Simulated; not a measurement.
**Run report: C$_{3}$H$_{4}$O$_{2}$, geometry relaxation (part 2 of 2)**

The same run, continued: C$_{3}$H$_{4}$O$_{2}$, SMILES O=CCC=O; RKS PBE-D4/def2-SVP. It belongs to a series of runs on one base structure; here: end point B relaxed.

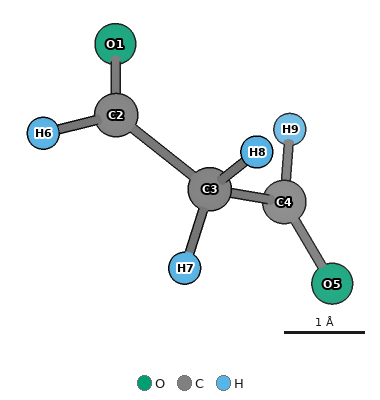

Fig. 1: The geometry at step 25 of the log (ball-and-stick view, seen at a tilt; atoms are numbered from 1 in the order of the input).

Trajectory as extended XYZ, continued:
```
9
Properties=species:S:1:pos:R:3:forces:R:3 step=10 energy=-7255.75841
O     0.7861    0.4688    1.7972    0.0091   0.0064   0.0088
C     1.0918   -0.0819    0.7606   -0.0089   0.0063  -0.0119
C     0.1585   -0.2512   -0.4262   -0.0162  -0.0003   0.0120
C    -1.2082    0.3782   -0.2176    0.0405   0.0020   0.0027
O    -2.2540   -0.2170   -0.3605   -0.0264  -0.0027  -0.0113
H     2.1247   -0.5223    0.6105   -0.0015  -0.0080  -0.0046
H     0.0432   -1.3310   -0.6649    0.0153  -0.0029  -0.0028
H     0.6532    0.2144   -1.3116   -0.0008  -0.0028   0.0036
H    -1.1799    1.4675    0.0823   -0.0110   0.0020   0.0036
9
Properties=species:S:1:pos:R:3:forces:R:3 step=11 energy=-7255.75908
O     0.8021    0.4893    1.7913   -0.0042   0.0153   0.0151
C     1.0955   -0.0780    0.7603   -0.0068  -0.0018  -0.0226
C     0.1566   -0.2522   -0.4216   -0.0088  -0.0070   0.0103
C    -1.2114    0.3751   -0.2173    0.0538   0.0177  -0.0035
O    -2.2563   -0.2139   -0.3882   -0.0426  -0.0262  -0.0118
H     2.1223   -0.5324    0.6110    0.0037  -0.0100  -0.0068
H     0.0441   -1.3324   -0.6602    0.0144  -0.0014  -0.0035
H     0.6488    0.2123   -1.3096   -0.0067  -0.0035   0.0103
H    -1.1864    1.4576    0.1040   -0.0028   0.0170   0.0126
9
Properties=species:S:1:pos:R:3:forces:R:3 step=13 energy=-7255.76024
O     0.8337    0.5503    1.7655    0.0070   0.0049  -0.0140
C     1.0993   -0.0709    0.7578    0.0004  -0.0032   0.0253
C     0.1538   -0.2545   -0.4162   -0.0036  -0.0118  -0.0110
C    -1.2173    0.3658   -0.2147    0.0179   0.0159   0.0006
O    -2.2607   -0.2121   -0.4316    0.0052  -0.0117  -0.0067
H     2.1052   -0.5763    0.6270   -0.0023   0.0046  -0.0073
H     0.0588   -1.3338   -0.6652   -0.0141   0.0039  -0.0045
H     0.6367    0.2223   -1.3033    0.0051  -0.0054   0.0082
H    -1.1941    1.4346    0.1504   -0.0155   0.0026   0.0095
9
Properties=species:S:1:pos:R:3:forces:R:3 step=15 energy=-7255.76114
O     0.8574    0.5888    1.7479    0.0029  -0.0018  -0.0140
C     1.1028   -0.0661    0.7566    0.0078   0.0013   0.0153
C     0.1515   -0.2563   -0.4116    0.0104  -0.0094  -0.0072
C    -1.2208    0.3617   -0.2136    0.0043   0.0186   0.0032
O    -2.2596   -0.2092   -0.4695    0.0012  -0.0012  -0.0054
H     2.0967   -0.5962    0.6330   -0.0010  -0.0011   0.0046
H     0.0563   -1.3344   -0.6648   -0.0043   0.0034   0.0017
H     0.6365    0.2203   -1.2981   -0.0138   0.0025   0.0022
H    -1.2054    1.4169    0.1897   -0.0075  -0.0122  -0.0005
9
Properties=species:S:1:pos:R:3:forces:R:3 step=17 energy=-7255.75940 accepted=F
O     0.9093    0.6770    1.7041    0.0364  -0.2658  -0.2401
C     1.1075   -0.0623    0.7576    0.0772   0.3106   0.1122
C     0.1475   -0.2608   -0.4025   -0.0022  -0.0359   0.0318
C    -1.2274    0.3531   -0.2132   -0.2404  -0.0824   0.0251
O    -2.2571   -0.1996   -0.5513    0.2352   0.1716   0.0659
H     2.0800   -0.6395    0.6510   -0.0940  -0.0064   0.0762
H     0.0532   -1.3363   -0.6652    0.0028   0.0035  -0.0034
H     0.6302    0.2198   -1.2884   -0.0061   0.0089   0.0069
H    -1.2278    1.3741    0.2775   -0.0090  -0.1042  -0.0745
9
Properties=species:S:1:pos:R:3:forces:R:3 step=18 energy=-7255.76240
O     0.8955    0.6507    1.7150    0.0185  -0.0303  -0.0512
C     1.1098   -0.0593    0.7540   -0.0081   0.0263   0.0500
C     0.1498   -0.2578   -0.4057    0.0050  -0.0086  -0.0039
C    -1.2261    0.3536   -0.2108   -0.0414  -0.0071  -0.0002
O    -2.2576   -0.2036   -0.5240    0.0469   0.0290   0.0112
H     2.0799   -0.6373    0.6538   -0.0141   0.0081   0.0084
H     0.0594   -1.3341   -0.6663    0.0023   0.0008  -0.0040
H     0.6261    0.2266   -1.2928   -0.0044   0.0014  -0.0066
H    -1.2215    1.3864    0.2465   -0.0046  -0.0196  -0.0037
9
Properties=species:S:1:pos:R:3:forces:R:3 step=20 energy=-7255.76401
O     0.9344    0.7193    1.6708    0.0315  -0.0956  -0.1011
C     1.1144   -0.0545    0.7515    0.0013   0.1065   0.0767
C     0.1498   -0.2600   -0.4031   -0.0154  -0.0110   0.0088
C    -1.2302    0.3439   -0.2053   -0.0321  -0.0154  -0.0145
O    -2.2535   -0.1938   -0.5743    0.0341   0.0222   0.0153
H     2.0559   -0.6834    0.6869   -0.0329   0.0079   0.0186
H     0.0661   -1.3334   -0.6754    0.0027  -0.0008  -0.0080
H     0.6135    0.2381   -1.2894    0.0117  -0.0004  -0.0007
H    -1.2349    1.3492    0.3079   -0.0009  -0.0136   0.0050
9
Properties=species:S:1:pos:R:3:forces:R:3 step=22 energy=-7255.76513
O     0.9510    0.7492    1.6481    0.0240  -0.0583  -0.0655
C     1.1155   -0.0509    0.7493    0.0080   0.0560   0.0510
C     0.1503   -0.2601   -0.4041   -0.0112  -0.0066  -0.0014
C    -1.2317    0.3395   -0.2029   -0.0138  -0.0074  -0.0048
O    -2.2518   -0.1903   -0.5908    0.0150   0.0110   0.0047
H     2.0405   -0.7054    0.7059   -0.0294   0.0119   0.0139
H     0.0702   -1.3321   -0.6824    0.0039   0.0022  -0.0030
H     0.6113    0.2441   -1.2886    0.0031   0.0021   0.0028
H    -1.2398    1.3314    0.3353    0.0004  -0.0111   0.0023
9
Properties=species:S:1:pos:R:3:forces:R:3 step=23 energy=-7255.76616
O     0.9680    0.7780    1.6255    0.0232  -0.0486  -0.0632
C     1.1166   -0.0474    0.7472    0.0126   0.0225   0.0520
C     0.1507   -0.2599   -0.4053   -0.0004   0.0004  -0.0116
C    -1.2332    0.3351   -0.2009   -0.0106  -0.0050   0.0117
O    -2.2504   -0.1874   -0.6057    0.0118   0.0111  -0.0014
H     2.0244   -0.7273    0.7252   -0.0354   0.0254   0.0126
H     0.0746   -1.3305   -0.6896    0.0034   0.0049   0.0018
H     0.6092    0.2508   -1.2876   -0.0054   0.0045   0.0052
H    -1.2446    1.3140    0.3610    0.0008  -0.0152  -0.0072
9
Properties=species:S:1:pos:R:3:forces:R:3 step=25 energy=-7255.76264 accepted=F
O     1.0279    0.8757    1.5442    0.1227  -0.3174  -0.4013
C     1.1259   -0.0292    0.7323   -0.0705  -0.0446   0.4687
C     0.1551   -0.2548   -0.4142    0.1239   0.0895  -0.1001
C    -1.2360    0.3212   -0.1957   -0.1400  -0.0696   0.1320
O    -2.2440   -0.1834   -0.6471    0.1347   0.1013   0.0186
H     1.9539   -0.8135    0.8069   -0.1362   0.2776  -0.0293
H     0.0942   -1.3213   -0.7159    0.0006   0.0203   0.0162
H     0.5990    0.2799   -1.2905   -0.0403   0.0005  -0.0003
H    -1.2607    1.2508    0.4496    0.0052  -0.0577  -0.1046
9
Properties=species:S:1:pos:R:3:forces:R:3 step=27 energy=-7255.77048
O     1.0336    0.8745    1.5335    0.0103  -0.0265  -0.0296
C     1.1183   -0.0423    0.7417    0.0307   0.0042   0.0147
C     0.1567   -0.2572   -0.4142    0.0024  -0.0027  -0.0036
C    -1.2357    0.3158   -0.1896   -0.0136  -0.0049   0.0004
O    -2.2440   -0.1859   -0.6386    0.0036   0.0036   0.0006
H     1.9521   -0.8073    0.8126   -0.0353   0.0234   0.0113
H     0.0955   -1.3198   -0.7265   -0.0010  -0.0009   0.0007
H     0.5948    0.2916   -1.2832    0.0002   0.0106   0.0066
H    -1.2559    1.2561    0.4340    0.0028  -0.0069  -0.0010
9
Properties=species:S:1:pos:R:3:forces:R:3 step=29 energy=-7255.76593 accepted=F
O     1.1101    0.9684    1.4269    0.0158  -0.6157  -0.3311
C     1.1143   -0.0424    0.7387    0.1758   0.4094   0.2497
C     0.1676   -0.2497   -0.4310    0.0444   0.0510  -0.0711
C    -1.2348    0.3005   -0.1877   -0.0490  -0.1729   0.2595
O    -2.2384   -0.2037   -0.6411    0.0067   0.0565  -0.0799
H     1.8548   -0.8927    0.9220   -0.2176   0.2342   0.0167
H     0.1200   -1.3015   -0.7776   -0.0148   0.0114   0.0048
H     0.5846    0.3488   -1.2783    0.0178  -0.0245   0.0469
H    -1.2630    1.1978    0.4977    0.0210   0.0506  -0.0954
9
Properties=species:S:1:pos:R:3:forces:R:3 step=30 energy=-7255.77339
O     1.0847    0.9310    1.4639    0.0187  -0.0514  -0.0435
C     1.1185   -0.0423    0.7370   -0.0045   0.0350   0.0588
C     0.1649   -0.2514   -0.4258   -0.0033  -0.0074  -0.0206
C    -1.2357    0.2996   -0.1810   -0.0018   0.0030   0.0030
O    -2.2410   -0.2037   -0.6328    0.0034  -0.0044  -0.0002
H     1.8813   -0.8658    0.8882   -0.0153   0.0180   0.0042
H     0.1146   -1.3054   -0.7651    0.0022   0.0002   0.0016
H     0.5865    0.3362   -1.2764   -0.0030   0.0097  -0.0055
H    -1.2586    1.2272    0.4616    0.0036  -0.0026   0.0022
9
Properties=species:S:1:pos:R:3:forces:R:3 step=32 energy=-7255.77366 accepted=F
O     1.1443    0.9812    1.3898   -0.0117  -0.2692  -0.0988
C     1.1110   -0.0469    0.7376    0.1102   0.2252   0.0594
C     0.1749   -0.2419   -0.4420   -0.0030  -0.0058  -0.0326
C    -1.2340    0.2848   -0.1768   -0.0261  -0.0655   0.0851
O    -2.2382   -0.2362   -0.6088    0.0215   0.0301  -0.0200
H     1.7960   -0.9214    0.9683   -0.0831   0.0677   0.0240
H     0.1352   -1.2862   -0.8108   -0.0031   0.0146   0.0071
H     0.5847    0.3884   -1.2674   -0.0079  -0.0118   0.0163
H    -1.2586    1.2036    0.4799    0.0033   0.0147  -0.0405
9
Properties=species:S:1:pos:R:3:forces:R:3 step=34 energy=-7255.77516
O     1.1379    0.9712    1.4023    0.0177  -0.0487  -0.0491
C     1.1163   -0.0434    0.7334   -0.0157   0.0000   0.0742
C     0.1759   -0.2404   -0.4430    0.0216   0.0105  -0.0243
C    -1.2327    0.2839   -0.1737   -0.0122  -0.0233   0.0141
O    -2.2370   -0.2387   -0.6033    0.0104   0.0097   0.0008
H     1.7948   -0.9204    0.9670   -0.0171   0.0446  -0.0168
H     0.1388   -1.2853   -0.8086   -0.0074  -0.0041   0.0034
H     0.5775    0.3868   -1.2740    0.0030   0.0079   0.0046
H    -1.2561    1.2117    0.4696   -0.0002   0.0034  -0.0069
9
Properties=species:S:1:pos:R:3:forces:R:3 step=36 energy=-7255.77560
O     1.1571    0.9779    1.3861   -0.0001   0.0197   0.0121
C     1.1145   -0.0461    0.7348   -0.0055  -0.0057  -0.0034
C     0.1779   -0.2373   -0.4458   -0.0008  -0.0131  -0.0127
C    -1.2336    0.2787   -0.1722    0.0087   0.0033   0.0055
O    -2.2370   -0.2511   -0.5939    0.0028  -0.0023   0.0016
H     1.7730   -0.9316    0.9830    0.0024  -0.0103   0.0026
H     0.1435   -1.2795   -0.8192   -0.0018   0.0053  -0.0010
H     0.5781    0.4031   -1.2669   -0.0021   0.0017  -0.0055
H    -1.2581    1.2114    0.4639   -0.0036   0.0015   0.0008
9
Properties=species:S:1:pos:R:3:forces:R:3 step=37 energy=-7255.77573
O     1.1699    0.9850    1.3731   -0.0011  -0.0095  -0.0003
C     1.1132   -0.0469    0.7345    0.0099  -0.0001   0.0033
C     0.1807   -0.2343   -0.4502    0.0026  -0.0039  -0.0126
C    -1.2326    0.2754   -0.1712    0.0007  -0.0135   0.0157
O    -2.2359   -0.2613   -0.5844    0.0102   0.0064   0.0003
H     1.7519   -0.9430    1.0003   -0.0145   0.0143  -0.0027
H     0.1489   -1.2743   -0.8294   -0.0032   0.0060  -0.0007
H     0.5766    0.4154   -1.2662    0.0001  -0.0046   0.0024
H    -1.2574    1.2094    0.4632   -0.0047   0.0048  -0.0054
9
Properties=species:S:1:pos:R:3:forces:R:3 step=39 energy=-7255.77579
O     1.1769    0.9874    1.3671    0.0006  -0.0056  -0.0003
C     1.1129   -0.0475    0.7343    0.0020  -0.0026   0.0028
C     0.1824   -0.2325   -0.4526    0.0033  -0.0018  -0.0049
C    -1.2319    0.2729   -0.1696   -0.0006  -0.0024  -0.0038
O    -2.2350   -0.2682   -0.5775    0.0103   0.0036   0.0067
H     1.7396   -0.9489    1.0091   -0.0080   0.0101  -0.0026
H     0.1521   -1.2710   -0.8356   -0.0027   0.0037  -0.0001
H     0.5756    0.4228   -1.2651   -0.0006  -0.0041   0.0019
H    -1.2572    1.2105    0.4596   -0.0044  -0.0009   0.0002
```

This output came from the following input.

The input:
```yaml
crystal:
  periodic: [false, false, false]
  atoms:
    - { symbol: O, position_ang: [0.6748, 0.2123, 1.8605] }
    - { symbol: C, position_ang: [1.0236, -0.1244, 0.7523] }
    - { symbol: C, position_ang: [0.1304, -0.2302, -0.4777] }
    - { symbol: C, position_ang: [-1.1233, 0.3776, -0.287] }
    - { symbol: O, position_ang: [-2.16742, -0.23815, 0.07409] }
    - { symbol: H, position_ang: [2.075, -0.425, 0.6174] }
    - { symbol: H, position_ang: [0.0758, -1.2901, -0.7009] }
    - { symbol: H, position_ang: [0.7084, 0.2918, -1.2972] }
    - { symbol: H, position_ang: [-1.1819, 1.55157, -0.27176] }
basis:
  gaussian: { orbitals: def2-SVP }
hamiltonian:
  xc: pbe
  dispersion: d4
relax:
  f_tol: 0.015
  max_steps: 40
```

Run as:
```bash
dft run input.yaml --threads 1 --pin off --max-ram 2048MiB --backend cpu --events-out ev --progress --plain --runs-dir out
```

Results in brief:

- outcome: converged
- total energy: −7255.7758 eV
- mean-field energy: −7255.6318 eV
- largest force (length of the vector) at the end: 0.013 eV/Å
- hardware: 1 thread of Arm Neoverse V2, 24 GiB of memory available, shared host
- wall time: 88 s
- peak memory: 0.11 GiB
